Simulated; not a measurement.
# Gap series from Ir(100) / 4.0 Å vacuum / Ir(100)

The current across several gaps between the same faces, first Ir(100) / 4.0 Å vacuum / Ir(100).

Program: an electronic-structure code. Level of theory: plane-wave DFT, PBE, PAW files; density and current solved under bias between two reservoirs (Landauer), atoms on ideal sites; PAW set soft_1. Results are calculated unless marked as measured.

### Step 1. The starting structure

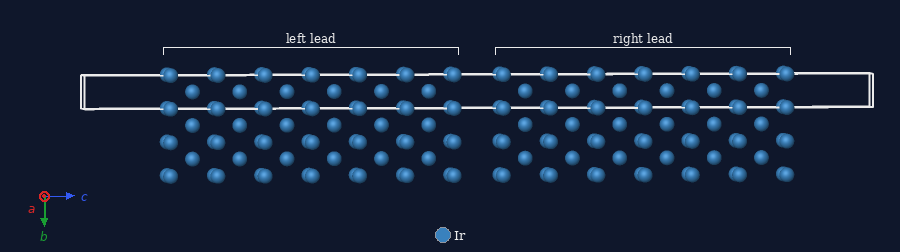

Start, viewed from the side, with the c axis across the page; iridium blue. 1×3×1 cells are drawn. Some periodic images of atoms are drawn too.

The cell holds 26 atoms: 26 Ir. Cell: a = 2.715 Å, b = 2.715 Å, c = 64.073 Å, α = 90.0°, β = 90.0°, γ = 90.0°. It derives from Ir. Regions: left lead, 13 atoms (13 Ir); right lead, 13 atoms (13 Ir). Vacuum lies along c.

### Step 2. Gap of 4.0 Å

The density is solved on a 7×7 mesh with one point along the slab's normal, since vacuum closes the cell; the transmission takes a finer 16×16 mesh, because tunnelling weighs small parts of the zone. The current is taken at 300 K, and the energy step of 0.036 eV resolves that Fermi function; the density is filled with the wider smearing of 0.1 eV, which the coarser mesh needs. The outer part of each lead acts as a reservoir.

Input file input.yaml:

```yaml
crystal:
  lattice:
    - [2.7148657757, 0.0, 0.0]
    - [0.0, 2.7148657757, 0.0]
    - [0.0, 0.0, 64.0728]
  atoms:
    - { symbol: Ir, position: [0.0, 0.0, 0.1092507273] }
    - { symbol: Ir, position: [0.5, 0.5, 0.1392119589] }
    - { symbol: Ir, position: [0.0, 0.0, 0.1691731905] }
    - { symbol: Ir, position: [0.5, 0.5, 0.1991344221] }
    - { symbol: Ir, position: [0.0, 0.0, 0.2290956537] }
    - { symbol: Ir, position: [0.5, 0.5, 0.2590568853] }
    - { symbol: Ir, position: [0.0, 0.0, 0.2890181169] }
    - { symbol: Ir, position: [0.5, 0.5, 0.3189793485] }
    - { symbol: Ir, position: [0.0, 0.0, 0.3489405801] }
    - { symbol: Ir, position: [0.5, 0.5, 0.3789018117] }
    - { symbol: Ir, position: [0.0, 0.0, 0.4088630433] }
    - { symbol: Ir, position: [0.5, 0.5, 0.4388242749] }
    - { symbol: Ir, position: [0.0, 0.0, 0.4687855065] }
    - { symbol: Ir, position: [0.0, 0.0, 0.5312144935] }
    - { symbol: Ir, position: [0.5, 0.5, 0.5611757251] }
    - { symbol: Ir, position: [0.0, 0.0, 0.5911369567] }
    - { symbol: Ir, position: [0.5, 0.5, 0.6210981883] }
    - { symbol: Ir, position: [0.0, 0.0, 0.6510594199] }
    - { symbol: Ir, position: [0.5, 0.5, 0.6810206515] }
    - { symbol: Ir, position: [0.0, 0.0, 0.7109818831] }
    - { symbol: Ir, position: [0.5, 0.5, 0.7409431147] }
    - { symbol: Ir, position: [0.0, 0.0, 0.7709043463] }
    - { symbol: Ir, position: [0.5, 0.5, 0.8008655779] }
    - { symbol: Ir, position: [0.0, 0.0, 0.8308268095] }
    - { symbol: Ir, position: [0.5, 0.5, 0.8607880411] }
    - { symbol: Ir, position: [0.0, 0.0, 0.8907492727] }
kpoints:
  mp_grid: { grid: [7, 7, 1] }
hamiltonian:
  xc: pbe
  pseudopotentials: { kind: paw, paw: { folder: soft_1 } }
scf:
  occupations: { method: fermi_dirac, width: 0.1 }
  max_iter: 80
output:
  current_voltage:
    leads: [[5, 7], [18, 20]]
    bias: [0.4, 0.8]
    kmesh: [16, 16]
    de: 0.036
    electrode_ends: [12, 13]
  write_potential: true
  write_density: true
  volumetric_format: npy
  elf: true
```

Run with:

```bash
$ dft run input.yaml --threads 4 --pin off --max-ram 15360MiB --backend cpu --events-out ev --progress --plain --runs-dir out
```

Numbers of over 12 decimals in the logs are rounded to 6 here.

What it wrote:

```text
Engine: dft, aarch64-unknown-linux-gnu
Pseudopotentials: kind: paw
Pseudopotential: Ir, paw, valence charge 17, recommended cutoff 420 eV (normal), soft_1/Ir.paw
Functional definition: PBE
  parameter kappa = 0.804
  parameter beta = 0.066725
  exchange = pbe_x(kappa = kappa, mu = beta*pi^2/3)
  correlation = pbe_c(beta = beta)
Crystal: 26 atoms, lattice volume = 472.248 Å³
Basis set: ecut = 420 eV, 9395 PW (Γ)
Bands: 266, of which v1, the nominal top of the filled ones, is band 221 counted from 1 (220 counted from 0)
Symmetry: 16 space group operations
Space group: P4/mmm (ITA 123), of the structure as read, at distance tolerance 7.8e-5 Å
k-points: 10 of 49
Non-local potential: Ir, projectors of the file, l = 0: 3, l = 1: 2, l = 2: 2, l = 3: 1
PAW form: soft (Blöchl's): semilocal exchange-correlation on the pseudo side does not see the compensation charge
PAW one-centre angular grid: Ir, 590 points (default); XC on 64 Gauss nodes
Initial density: superposition of atomic densities (neutral atoms: chi_scale 0, normalization atom)
Initial wavefunctions: pseudopotential atomic-orbital guess
Functional: x = pbe(κ = 0.804, μ = 0.219515), c = pbe(β = 0.066725)
iter 1 solved again at ethr=2.75e-3 eV; its pass at ethr=3.10e-3 eV (dr2=1.22e1 eV) is discarded
SCF iter   1: F=—  HF=-310355.736569 eV  |F-HF|=—  |Δ(HF+E_count)|=         —  Δρ=4.41e-2  dr2=1.22e1  ethr=2.75e-3  ⟨swp⟩=2.8  Hψ=13533  notcnv=0
preconditioner: auto → LDOS  [metal: Δε(μ)=0.023 eV  Ē_g=6.865 eV  σ=0.100 eV  W_gap=0.06  n_scr=170 (ndim 8)  ℏωp=26.1 eV  f_vac=0.185  D(μ)=20.64/eV (n_scr^D=188)  β→1.0]
SCF iter   2: F=—  HF=-310355.751915 eV  |F-HF|=—  |Δ(HF+E_count)|=   1.53e-2  Δρ=3.42e-2  dr2=7.77e0  ethr=2.75e-3  ⟨swp⟩=3.0  Hψ=7289  notcnv=0  defer=39
SCF iter   3: F=—  HF=-310353.441415 eV  |F-HF|=—  |Δ(HF+E_count)|=    2.31e0  Δρ=4.99e-3  dr2=3.63e-1  ethr=1.76e-3  ⟨swp⟩=3.1  Hψ=5315  notcnv=0  defer=99
SCF iter   4: F=—  HF=-310353.412965 eV  |F-HF|=—  |Δ(HF+E_count)|=   2.85e-2  Δρ=2.22e-3  dr2=3.39e-2  ethr=8.21e-5  ⟨swp⟩=2.7  Hψ=5096  notcnv=0  defer=98
SCF iter   5: F=—  HF=-310353.404421 eV  |F-HF|=—  |Δ(HF+E_count)|=   8.54e-3  Δρ=5.94e-4  dr2=3.26e-3  ethr=7.67e-6  ⟨swp⟩=3.0  Hψ=4752  notcnv=0  defer=98
SCF iter   6: F=—  HF=-310353.404586 eV  |F-HF|=—  |Δ(HF+E_count)|=   1.65e-4  Δρ=1.63e-4  dr2=2.54e-4  ethr=7.38e-7  ⟨swp⟩=2.1  Hψ=4647  notcnv=0  defer=98
SCF iter   7: F=—  HF=-310353.404613 eV  |F-HF|=—  |Δ(HF+E_count)|=   2.74e-5  Δρ=8.31e-5  dr2=1.18e-4  ethr=5.76e-8  ⟨swp⟩=2.7  Hψ=4747  notcnv=0  defer=98
SCF iter   8: F=—  HF=-310353.404602 eV  |F-HF|=—  |Δ(HF+E_count)|=   1.09e-5  Δρ=3.59e-5  dr2=1.63e-5  ethr=2.66e-8  ⟨swp⟩=2.1  Hψ=3143  notcnv=0  defer=98
SCF iter   9: F=—  HF=-310353.405751 eV  |F-HF|=—  |Δ(HF+E_count)|=   1.15e-3  Δρ=1.63e-5  dr2=1.96e-6  ethr=3.70e-9  ⟨swp⟩=2.5  Hψ=4660  notcnv=0  defer=98
SCF iter  10: F=—  HF=-310353.405750 eV  |F-HF|=—  |Δ(HF+E_count)|=   3.02e-7  Δρ=3.58e-6  dr2=1.36e-7  ethr=4.44e-10  ⟨swp⟩=2.7  Hψ=4377  notcnv=0  defer=98
SCF iter  11: F=-310353.405750 eV  HF=-310353.405750 eV  |F-HF|=7.33e-9  |Δ(HF+E_count)|=   1.21e-8  Δρ=1.27e-6  dr2=1.72e-8  ethr=2.26e-11  ⟨swp⟩=12.1  Hψ=7905  notcnv=0
SCF 1 converged in 11 iterations: F = -310353.405750 eV  dr2 = 1.72e-8
  greatest PAW one-centre occupation: 1.000 electrons in one spin orbital (limit 2), on the Ir atom at site 14 (counted from 0), in its partial waves of l = 0
bias +0 V, iteration  1: dr2 6.37e-2 eV, mean Fermi level 18.8236 eV
bias +0 V, iteration  2: dr2 3.45e-3 eV, mean Fermi level 18.8277 eV
bias +0 V, iteration  3: dr2 3.01e-4 eV, mean Fermi level 18.8264 eV
bias +0 V, iteration  4: dr2 8.61e-6 eV, mean Fermi level 18.8268 eV
bias +0 V, iteration  5: dr2 1.90e-6 eV, mean Fermi level 18.8270 eV
bias +0 V, iteration  6: dr2 5.55e-8 eV, mean Fermi level 18.8271 eV
bias +0.4 V, iteration  1: dr2 2.87e2 eV, mean Fermi level 18.8260 eV
bias +0.4 V, iteration  2: dr2 4.21e1 eV, mean Fermi level 18.8330 eV
bias +0.4 V, iteration  3: dr2 6.09e-1 eV, mean Fermi level 18.8336 eV
bias +0.4 V, iteration  4: dr2 1.09e-2 eV, mean Fermi level 18.8350 eV
bias +0.4 V, iteration  5: dr2 5.05e-4 eV, mean Fermi level 18.8350 eV
bias +0.4 V, iteration  6: dr2 5.83e-5 eV, mean Fermi level 18.8350 eV
bias +0.4 V, iteration  7: dr2 3.46e-6 eV, mean Fermi level 18.8350 eV
bias +0.4 V, iteration  8: dr2 4.89e-7 eV, mean Fermi level 18.8350 eV
bias +0.4 V, iteration  9: dr2 6.26e-8 eV, mean Fermi level 18.8350 eV
bias +0.8 V, iteration  1: dr2 4.96e-1 eV, mean Fermi level 18.8445 eV
bias +0.8 V, iteration  2: dr2 8.13e-2 eV, mean Fermi level 18.8463 eV
bias +0.8 V, iteration  3: dr2 2.23e-3 eV, mean Fermi level 18.8463 eV
bias +0.8 V, iteration  4: dr2 2.21e-4 eV, mean Fermi level 18.8463 eV
bias +0.8 V, iteration  5: dr2 2.26e-5 eV, mean Fermi level 18.8459 eV
bias +0.8 V, iteration  6: dr2 5.51e-6 eV, mean Fermi level 18.8459 eV
bias +0.8 V, iteration  7: dr2 3.87e-7 eV, mean Fermi level 18.8459 eV
bias +0.8 V, iteration  8: dr2 4.20e-8 eV, mean Fermi level 18.8459 eV
transmission: 198 of 1980 steps passed
transmission: 396 of 1980 steps passed
[...]
transmission: 1980 of 1980 steps passed
WARN: The output density's exchange-correlation potential varies sharply where the density is thin. Do not read a vacuum level from v_tot or v_xc, or from such a field of the output density. On a cell that repeats whose density bears no net charge and no dipole along the vacuum's axis use v_es (v_loc + v_h of the components); under efield.dipole_correction with no amplitude use v_es + v_field, which holds any externa [...]
SCF converged after 11 iterations
Free energy (F): -310353.405750 eV
Harris-Foulkes:  -310353.405750 eV  (|F-HF|=7.33e-9)
Internal energy: -310352.665170 eV  (E = F + TS)
E sigma→0 (E₀):  -310353.035460 eV
Entropy (-TS):   -0.740580 eV (-28.484 meV/atom)
Fermi energy:    18.824377 eV
--- Per-component energies (eV) ---
  E_band       = -5168.381730
  E_kinetic    = 14037.571916
  E_local      = -812867.348743  (includes V_loc(G=0)·N_el)
  E_nonlocal   = 4938.625913
  E_hartree    = 401343.839953
  E_xc         = -5984.055204
  E_vxc        = -6670.816656  (∫ρ·V_xc dr)
  E_paw        = -240894.562526  (= ΣΔE_a)
  E_vpaw       = -7294.023054  (= ΣTr[D̂ρ^β])
  E_aug_tail   = 0.009025  (compensation charges beyond the density's cutoff)
  E_ewald      = 329073.254497
  E_smearing   = -0.740580  (= −TS)
  E_closure    = 0.000000  (closes the sum)
  Σ components = -310353.405750   (vs F -310353.405750, Δ=0.00e0)
--- Band table (eV; the first three rows and the last of 10) ---
  k-point 0: bands = [... 217 lower, 18.2728, 18.2729, 18.4643, 18.4643, 18.4707, 18.4707, 18.5135, 18.5135, ... 41 higher]
  k-point 1: bands = [... 217 lower, 17.8950, 17.9336, 17.9785, 17.9814, 18.0639, 18.0642, 18.2102, 18.3910, ... 41 higher]
  k-point 2: bands = [... 217 lower, 18.1936, 18.2286, 18.2754, 18.3016, 18.3496, 18.3530, 18.3960, 18.3998, ... 41 higher]
  k-point 9: bands = [... 217 lower, 19.8234, 19.8315, 19.8315, 19.8385, 19.8385, 19.8526, 19.8527, 19.8852, ... 41 higher]
--- Current–voltage curve ---
  leads      : [5, 7] from 7.00 to 30.04 and [18, 20] from 34.04 to 57.07 Å, reservoirs outside 21.66 and 42.41
  electrodes : end at 30.04 and 34.04 Å
  density    : 295 bands, filled at a thermal energy of 1.000e-1 eV; current at 300 K
  bias (V)   current (A)   every other point   every other energy   edges, levels   drop (V)   electrons moved   misfit (meV)   iterations
        +0      0.0000e0            0.0000e0             0.0000e0        0.0000e0     +0.000            0.00e0           26.7   6
      +0.4     1.3528e-5           1.2850e-5            1.3531e-5       3.6112e-8     +0.306           4.16e-3           36.3   9
      +0.8     2.3794e-5           2.3542e-5            2.3848e-5       6.5067e-8     +0.620           7.55e-3           63.3   8
  At 0 V the conductance is 4.1303e-5 S, 5.6039e14 S/m².
```

Elapsed: 10 min, on 4 threads of Arm Neoverse V2, shared host; peak memory 4.3 GiB.

The column dr2 measures how far the density is from self-consistency, as an energy; F and HF (Harris–Foulkes) agree once it is small.

This step gave:

```
free energy                               : -310353.4058 eV
energy at zero smearing                   : -310353.0355 eV
Fermi energy                              : 18.82 eV
conductance at 0 V                        : 5.60e14 S/m²
conductance at 0 V per cell               : 0.5331 G₀
current at 0.4 V                          : 1.35e-5 A
voltage drop at 0.4 V                     : 0.3056 V
current at 0.8 V                          : 2.38e-5 A
voltage drop at 0.8 V                     : 0.6198 V
cell area                                 : 7.370 Å²
I/V at the lowest positive bias, per cell : 0.4365 G₀
```

Cell area 7.370 Å². Current through one cell, I against bias:

```csv
bias (V),"current through one cell, I (μA)"
0.000,0
0.400,13.5
0.800,23.8
```

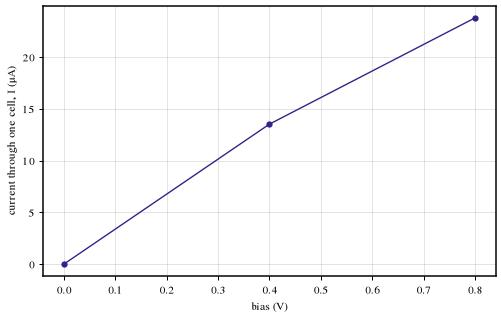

Current through one cell, I against bias.

Curves for up to five of the biases; the window between the two Fermi levels is ±V/2. Transmission per spin, zone mean against energy, zero at the mean Fermi level; read off at these points:

| energy (eV) | 0 V | 0.4 V | 0.8 V |
| --- | --- | --- | --- |
| -0.684 | - | - | 0.308 |
| -0.612 | - | - | 0.280 |
| -0.540 | - | - | 0.295 |
| -0.432 | - | 0.355 | 0.358 |
| -0.360 | - | 0.430 | 0.328 |
| -0.288 | 0.508 | 0.448 | 0.374 |
| -0.216 | 0.528 | 0.439 | 0.396 |
| -0.180 | 0.538 | 0.436 | 0.395 |
| -0.108 | 0.510 | 0.455 | 0.402 |
| -0.072 | 0.527 | 0.456 | 0.366 |
| -0.036 | 0.507 | 0.457 | 0.357 |
| 0.000 | 0.537 | 0.459 | 0.364 |
| 0.036 | 0.530 | 0.452 | 0.380 |
| 0.072 | 0.550 | 0.429 | 0.406 |
| 0.108 | 0.522 | 0.400 | 0.426 |
| 0.180 | 0.524 | 0.409 | 0.393 |
| 0.216 | 0.498 | 0.428 | 0.389 |
| 0.288 | 0.444 | 0.417 | 0.386 |
| 0.360 | - | 0.426 | 0.402 |
| 0.432 | - | 0.409 | 0.398 |
| 0.540 | - | - | 0.330 |
| 0.612 | - | - | 0.333 |
| 0.684 | - | - | 0.300 |

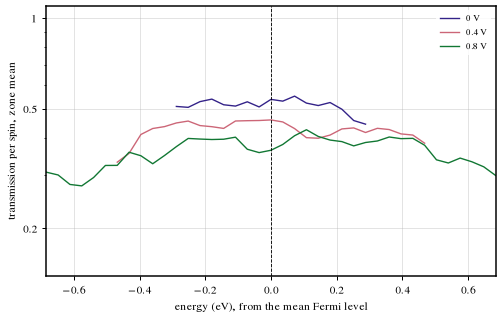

Transmission per spin, zone mean against energy.

Table of open channels of the leads at 0 V, zone mean by energy, zero at the Fermi level:

```
energy (eV)  channels left  channels right
     -0.288           1.75            1.75
     -0.252           1.84            1.84
     -0.216           1.86            1.86
     -0.180           1.92            1.92
     -0.144           1.98            1.98
     -0.108           2.02            2.02
     -0.072           2.14            2.14
     -0.036           2.09            2.09
      0.000           2.09            2.09
      0.036           2.14            2.14
      0.072           2.12            2.12
      0.108           2.06            2.06
      0.144           2.03            2.03
      0.180              2               2
      0.216           2.12            2.12
      0.252           2.12            2.12
      0.288           2.09            2.09
```

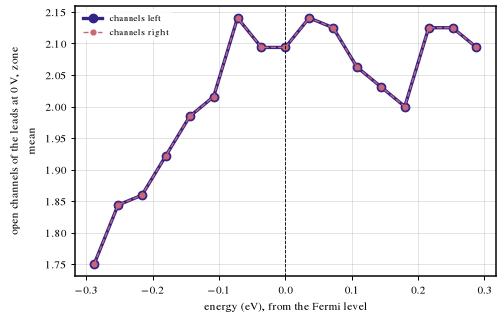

Open channels of the leads at 0 V, zone mean against energy.

The Hartree potential energy less that at 0 V, planar mean by z:

| z (Å) | 0.4 V (eV) | 0.8 V (eV) |
| --- | --- | --- |
| 0 | 0.00578 | 0.0203 |
| 5 | 0.187 | 0.384 |
| 10 | 0.206 | 0.417 |
| 15 | 0.193 | 0.394 |
| 20 | 0.164 | 0.335 |
| 25 | 0.130 | 0.265 |
| 30 | 0.110 | 0.208 |
| 35 | -0.140 | -0.295 |
| 40 | -0.155 | -0.314 |
| 45 | -0.158 | -0.321 |
| 50 | -0.179 | -0.357 |
| 55 | -0.191 | -0.379 |
| 60 | -0.145 | -0.284 |

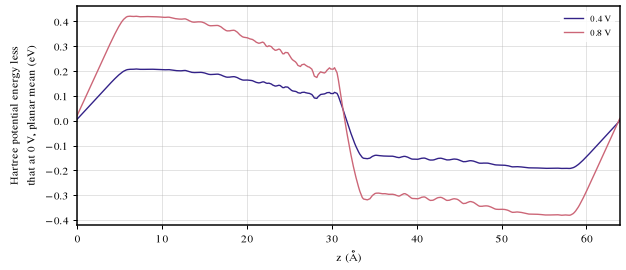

Hartree potential energy less that at 0 V, planar mean against z.

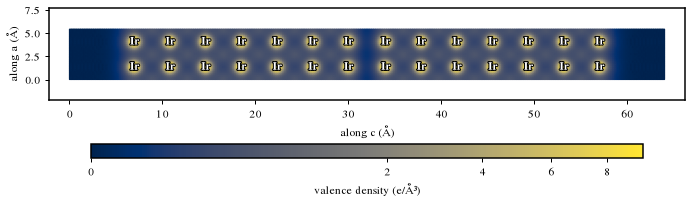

Valence density in the ca plane at fractional y = 0.000, with atoms of Ir within 0.2 Å of it. It is the smooth field of the valence electrons, not physical close to the nuclei. The map starts off the cell's origin, so that atoms lie inside it. The colour scale is stretched toward low values.

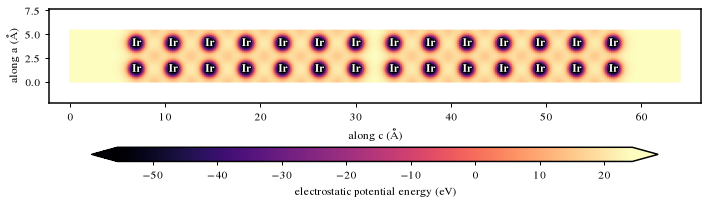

Electrostatic potential energy in the ca plane at fractional y = 0.000, with atoms of Ir within 0.2 Å of it. With pseudopotentials it is smooth inside the atoms' cores, unlike the true potential. The map starts off the cell's origin, so that atoms lie inside it.

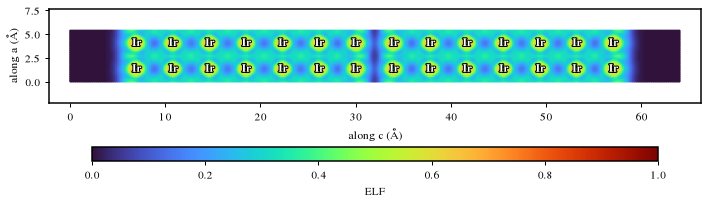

ELF in the ca plane at fractional y = 0.000, with atoms of Ir within 0.2 Å of it. It is the smooth field of the valence electrons, not physical close to the nuclei. The map starts off the cell's origin, so that atoms lie inside it.

I/V at 0.4 V is 0.4365 G0 per cell.

By hand: at 0.8 V the transmission averages 0.384 per spin between −V/2 and V/2, so I ≈ G0 T V = 7.748×10⁻⁵ S × 0.384 × 0.8 V = 2.4e-5 A, against 2.4e-5 A from the program's sum.

[end of part 1 of 2]

[Logs are printed without paths, hosts, clocks, repeated set-up lines and the standing remarks that a program may print on its own settings, such as how far it seeks lower states.]

[Hosts, paths, dates, database ids (printed as entryN), source tags and the programs' standing remarks are cut or masked in the printed files.]
